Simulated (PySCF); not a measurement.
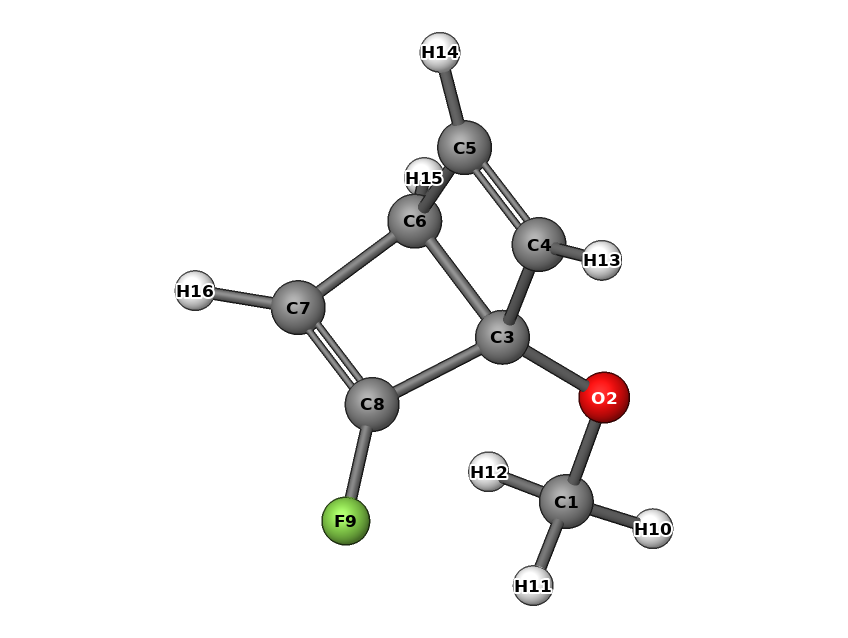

The questions are on isotropic NMR shieldings of the H atoms. Geometry: an image of a reaction path computed with GFN2-xTB, not a minimum. Level of theory: GIAO PBE0/pcSseg-1 NMR shielding, non-relativistic, gas phase (PySCF 2.14.0).

Give the isotropic NMR shieldings of the H atoms atom by atom.

```tsv
atom	σ (ppm)
H10	27.97
H11	27.86
H12	28.13
H13	24.86
H14	24.68
H15	27.94
H16	26.00
```

The PBE0/pcSseg-1 NMR shielding run behind this (16 atoms in its input) needed 65 s of wall time on one thread of Intel Xeon at 2.5 GHz, with a peak memory of 0.85 GiB. The host was shared with other jobs, which can slow a run.
